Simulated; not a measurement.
## Single-point calculation of TaO2

System: TaO2 (slab, 6 atoms in the cell).
Method: DFT, PBE, dispersion d3bj, plane waves, PAW, no spin polarisation.

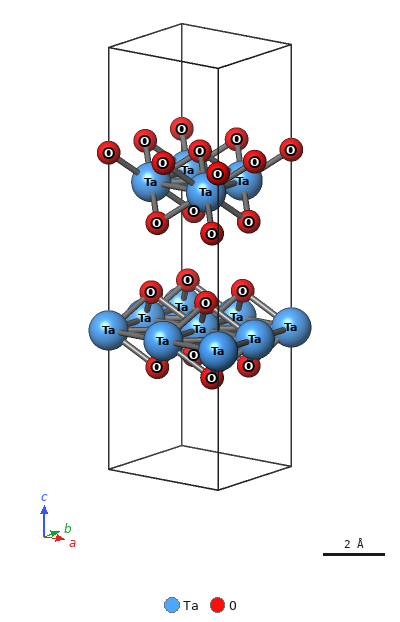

Fig. 1: The structure (ball-and-stick view of the 2 × 2 repeat of the cell, with the vacuum cut short, seen slightly off an axis). Near neighbours in the crystal (not all of them lie inside the picture): Ta has 6 O at 2.08 Å and 6 Ta at 3.03 Å; O has 3 Ta at 2.08 Å.

### Input
```yaml
crystal:
  lattice:
    - [3.0302081913, 0.0, 0.0]
    - [-1.5151040957, 2.6242372724, 0.0]
    - [0.0, 0.0, 41.6068760004]
  atoms:
    - { symbol: Ta, position: [0.0, 0.0, 0.4424232107] }
    - { symbol: O, position: [0.3333333333, 0.6666666667, 0.4694044782] }
    - { symbol: O, position: [0.6666666667, 0.3333333333, 0.4153684551] }
    - { symbol: Ta, position: [0.3333333333, 0.6666666667, 0.5575576139] }
    - { symbol: O, position: [0.0, 0.0, 0.584615536] }
    - { symbol: O, position: [0.6666666667, 0.3333333333, 0.5306307062] }
  periodic: [true, true, false]
basis:
  ecutwfc: "500 eV"
  xc_grid: 2
kpoints:
  mp_grid: { grid: [18, 18, 1] }
hamiltonian:
  xc: pbe
  dispersion: d3bj
scf:
  occupations: { method: gaussian, width: 0.1 }
  initial_density: { chi_scale: 0.3 }
output:
  forces: true
  eigenvalues: true
  stress: true
```

Launch command:
```bash
dft run input.yaml --threads 1 --pin off --max-ram 2560MiB --backend cpu --events-out ev --progress --plain --runs-dir out
```

### Log
```
Engine: dft, x86_64-unknown-linux-gnu
Pseudopotentials: kind: paw
Pseudopotential: Ta, paw, valence charge 13, recommended cutoff 420 eV (normal), Ta.paw
Pseudopotential: O, paw, valence charge 6, recommended cutoff 420 eV (normal), O.paw
Functional definition: PBE
  parameter kappa = 0.804
  parameter beta = 0.06672455060314922
  exchange = pbe_x(kappa = kappa, mu = beta*pi^2/3)
  correlation = pbe_c(beta = beta)
Crystal: 6 atoms, lattice volume = 330.857 Å³
Basis set: ecut = 500 eV, 8539 PW (Γ), exchange–correlation on 48×48×640 points (8 copies of the dense FFT grid, shifted against one another)
Bands: 31, of which v1, the nominal top of the filled ones, is band 25 counted from 1 (24 counted from 0)
Symmetry: 6 space group operations
Space group: P3m1 (ITA 156), of the structure as read, at distance tolerance 6.9e-5 Å
k-points: 37 of 324 (time reversal used)
Non-local potential: Ta, projectors of the file, l = 0: 3, l = 1: 2, l = 2: 2, l = 3: 1
Non-local potential: O, projectors of the file, l = 0: 2, l = 1: 2, l = 2: 1
PAW form: soft (Blöchl's): semilocal exchange-correlation on the pseudo side does not see the compensation charge
PAW one-centre angular grid: Ta, 590 points (default); XC on 64 Gauss nodes
PAW one-centre angular grid: O, 110 points (default); XC on 64 Gauss nodes
Initial density: superposition of atomic densities (chi_scale 0.3, normalization cell, long waves kept whole (reshape's long-wave potential 2.65 eV rms))
Initial wavefunctions: pseudopotential atomic-orbital guess
Functional: x = pbe(κ = 0.804, μ = 0.2195149727645171), c = pbe(β = 0.06672455060314922)
SCF iter   1: F=—  HF=-22204.492976 eV  |F-HF|=—  |Δ(HF+E_count)|=         —  Δρ=3.09e-1  dr2=4.82e2  ethr=3.10e-3  ⟨swp⟩=15.9  Hψ=10641  notcnv=0
preconditioner: auto → LDOS  [metal: Δε(μ)=0.043 eV  Ē_g=9.022 eV  σ=0.100 eV  W_gap=0.24  n_scr=26 (ndim 8)  ℏωp=11.9 eV  f_vac=0.755  D(μ)=2.08/eV (n_scr^D=14)  β→1.0]
SCF iter   2: F=—  HF=-22185.897926 eV  |F-HF|=—  |Δ(HF+E_count)|=    1.86e1  Δρ=1.98e-1  dr2=2.94e2  ethr=3.10e-3  ⟨swp⟩=21.0  Hψ=11731  notcnv=0  defer=107
SCF iter   3: F=—  HF=-22163.561980 eV  |F-HF|=—  |Δ(HF+E_count)|=    2.23e1  Δρ=1.03e-1  dr2=1.22e2  ethr=3.10e-3  ⟨swp⟩=16.9  Hψ=10096  notcnv=0  defer=123
SCF iter   4: F=—  HF=-22145.849932 eV  |F-HF|=—  |Δ(HF+E_count)|=    1.77e1  Δρ=5.05e-2  dr2=1.72e1  ethr=3.10e-3  ⟨swp⟩=12.6  Hψ=7675  notcnv=0  defer=145
SCF iter   5: F=—  HF=-22141.780939 eV  |F-HF|=—  |Δ(HF+E_count)|=    4.07e0  Δρ=2.95e-2  dr2=6.49e0  ethr=3.10e-3  ⟨swp⟩=8.9  Hψ=4519  notcnv=0  defer=103
SCF iter   6: F=—  HF=-22139.874149 eV  |F-HF|=—  |Δ(HF+E_count)|=    1.91e0  Δρ=1.37e-2  dr2=1.42e0  ethr=3.10e-3  ⟨swp⟩=6.5  Hψ=3382  notcnv=0  defer=63
SCF iter   7: F=—  HF=-22139.257308 eV  |F-HF|=—  |Δ(HF+E_count)|=   6.17e-1  Δρ=3.56e-3  dr2=9.44e-2  ethr=2.84e-3  ⟨swp⟩=4.1  Hψ=2449  notcnv=0  defer=42
SCF iter   8: F=—  HF=-22139.227753 eV  |F-HF|=—  |Δ(HF+E_count)|=   2.96e-2  Δρ=8.79e-4  dr2=5.28e-3  ethr=1.89e-4  ⟨swp⟩=3.5  Hψ=2750  notcnv=0  defer=40
SCF iter   9: F=—  HF=-22139.229246 eV  |F-HF|=—  |Δ(HF+E_count)|=   1.49e-3  Δρ=5.86e-4  dr2=5.00e-3  ethr=1.06e-5  ⟨swp⟩=3.9  Hψ=2917  notcnv=0  defer=40
SCF iter  10: F=—  HF=-22139.227867 eV  |F-HF|=—  |Δ(HF+E_count)|=   1.38e-3  Δρ=1.29e-4  dr2=7.05e-5  ethr=1.00e-5  ⟨swp⟩=2.8  Hψ=1880  notcnv=0  defer=40
SCF iter  11: F=—  HF=-22139.227836 eV  |F-HF|=—  |Δ(HF+E_count)|=   3.14e-5  Δρ=8.59e-5  dr2=3.49e-5  ethr=1.41e-7  ⟨swp⟩=4.2  Hψ=3079  notcnv=0  defer=40
SCF iter  12: F=—  HF=-22139.227829 eV  |F-HF|=—  |Δ(HF+E_count)|=   7.00e-6  Δρ=2.38e-5  dr2=1.15e-6  ethr=6.97e-8  ⟨swp⟩=3.7  Hψ=2577  notcnv=0  defer=39
SCF iter  13: F=—  HF=-22139.227829 eV  |F-HF|=—  |Δ(HF+E_count)|=   2.45e-7  Δρ=5.15e-6  dr2=1.54e-7  ethr=2.29e-9  ⟨swp⟩=4.1  Hψ=3145  notcnv=0  defer=38
SCF iter  14: F=-22139.227829 eV  HF=-22139.227829 eV  |F-HF|=2.10e-8  |Δ(HF+E_count)|=   4.50e-8  Δρ=1.40e-6  dr2=1.93e-8  ethr=2.00e-10  ⟨swp⟩=37.1  Hψ=12190  notcnv=0
SCF 1 converged in 14 iterations: F = -22139.227829 eV  dr2 = 1.93e-8
  greatest PAW one-centre occupation: 0.999 electrons in one spin orbital (limit 2), on the Ta atom at site 0 (counted from 0), in its partial waves of l = 0
```

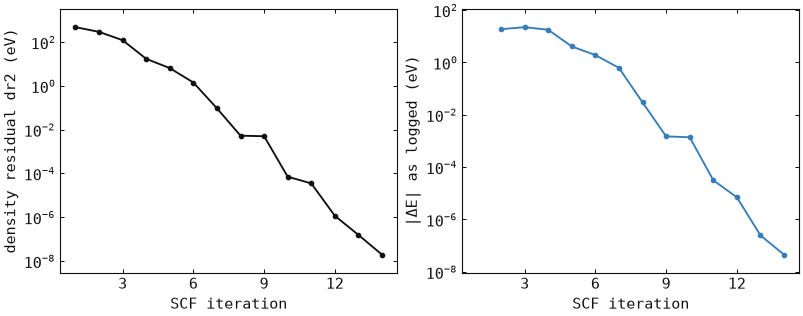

Fig. 2: Convergence of the self-consistent field: density residual dr2 and size of the energy change against the SCF iteration. The residual falls at every step.

```
SCF converged after 14 iterations
Free energy (F): -22139.227829 eV
Harris-Foulkes:  -22139.227829 eV  (|F-HF|=2.10e-8)
Internal energy: -22139.205134 eV  (E = F + TS)
E sigma→0 (E₀):  -22139.216482 eV
Entropy (-TS):   -0.022695 eV (-3.783 meV/atom)
Fermi energy:    -5.105290 eV
--- Per-component energies (eV) ---
  E_band       = -1279.047883
  E_kinetic    = 1430.369284
  E_local      = -215347.013867  (includes V_loc(G=0)·N_el)
  E_nonlocal   = 220.334720
  E_hartree    = 106784.346864
  E_xc         = -731.055459
  E_vxc        = -783.273525  (∫ρ·V_xc dr)
  E_paw        = -17425.129706  (= ΣΔE_a)
  E_vpaw       = -368.166251  (= ΣTr[D̂ρ^β])
  E_aug_tail   = 0.004500  (compensation charges beyond the density's cutoff)
  E_ewald      = 102930.002806
  E_disp       = -1.064276  (pairwise vdW)
  E_smearing   = -0.022695  (= −TS)
  E_closure    = -0.000000  (closes the sum)
  Σ components = -22139.227829   (vs F -22139.227829, Δ=0.00e0)
--- Forces (eV/Å), atoms counted from 1 ---
  atom   1  Ta    -0.00000000     0.00000000    -0.00178948
  atom   2  O     -0.00000000     0.00000000     0.00236978
  atom   3  O      0.00000000    -0.00000000    -0.00172458
  atom   4  Ta    -0.00000000     0.00000000    -0.00043234
  atom   5  O      0.00000000    -0.00000000     0.00165443
  atom   6  O     -0.00000000     0.00000000    -0.00025107
  max |Σ_I F_I| component: 1.73e-4 eV/Å
--- 2D stress c σ (N/m, compression-positive) ---
        0.027405       0.000000       0.000000
        0.000000       0.027405       0.000000
        0.000000       0.000000       0.000000
  P = ½ c Tr σ = 0.0274 N/m
--- Band table (eV; the first three rows and the last of 37) ---
  k-point 0: bands = ["-75.0281", "-75.0202", "-41.6007", "-41.5923", "-41.2792", "-41.2792", "-41.2714", "-41.2714", "-26.3405", "-26.2559", "-24.5878", "-24.4797", "-13.2816", "-12.8314", "-12.3826", "-12.3826", "-12.3594", "-12.3594", "-10.0047", "-9.3005", "-9.1924", "-9.1924", "-9.1526", "-9.1526", "-4.9488", "-4.9488", "-4.9360", "-4.9360", "-3.5067", "-3.4288", "-2.4639"]
  k-point 1: bands = ["-75.0265", "-75.0186", "-41.5947", "-41.5863", "-41.3081", "-41.3003", "-41.2849", "-41.2770", "-26.2897", "-26.2054", "-24.6158", "-24.5104", "-13.2243", "-12.7838", "-12.4071", "-12.3854", "-12.3441", "-12.3198", "-9.9151", "-9.3985", "-9.3300", "-9.2569", "-9.2231", "-9.2136", "-4.9647", "-4.9551", "-4.8576", "-4.8442", "-3.4918", "-3.4253", "-2.3113"]
  k-point 2: bands = ["-75.0218", "-75.0138", "-41.5775", "-41.5691", "-41.3905", "-41.3826", "-41.3012", "-41.2933", "-26.1453", "-26.0618", "-24.6945", "-24.5967", "-13.0684", "-12.6707", "-12.4845", "-12.3752", "-12.2367", "-12.2091", "-9.8857", "-9.8348", "-9.6117", "-9.4222", "-9.3716", "-9.1277", "-5.0317", "-5.0182", "-4.6080", "-4.5942", "-3.4537", "-3.4122", "-1.9049"]
  k-point 36: bands = ["-74.9668", "-74.9588", "-41.8925", "-41.8903", "-41.8838", "-41.8824", "-41.3697", "-41.3616", "-25.0144", "-25.0080", "-24.9735", "-24.9680", "-12.3043", "-12.2960", "-12.2296", "-12.2258", "-11.9555", "-11.8985", "-10.6182", "-10.5781", "-10.5378", "-10.5027", "-9.9038", "-9.8532", "-4.1337", "-4.1221", "-3.6421", "-3.6368", "-3.6116", "-3.6068", "0.5938"]
```

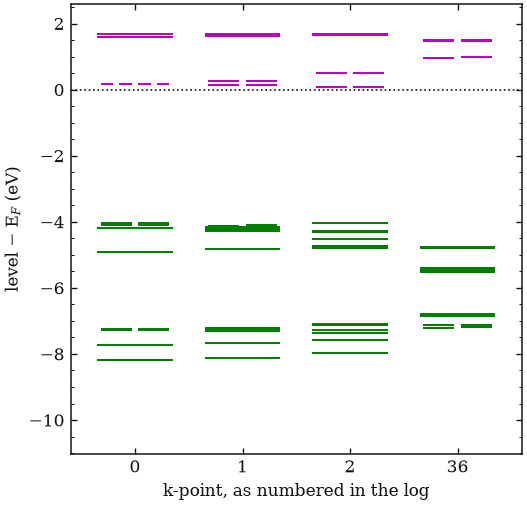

Fig. 3: Kohn–Sham levels near the Fermi level (dotted) at the few k-points that the log prints; levels within 0.02 eV of each other stand side by side. The system is metallic on the full mesh.

### Key numbers

| quantity | value |
| --- | --- |
| outcome | converged |
| electrons treated | 50 |
| free energy | −22139.2278 eV |
| Fermi energy | −5.105 eV |
| gap on the k-point mesh | none (metallic) |
| largest force (length of the vector) | 0.002 eV/Å |
| hardware | 1 thread of Intel Xeon @ 2.50GHz (Skylake/Cascade Lake), 32 GiB of memory available, shared host |
| wall time | 93 s |
| peak memory | 0.76 GiB |

Settings chosen away from the usual ones: scf.initial_density.chi_scale set to 0.3; basis.ecutwfc set to 500 eV (from 420); basis.xc_grid set to 2. Spin–orbit coupling is left out, which matters for Ta.
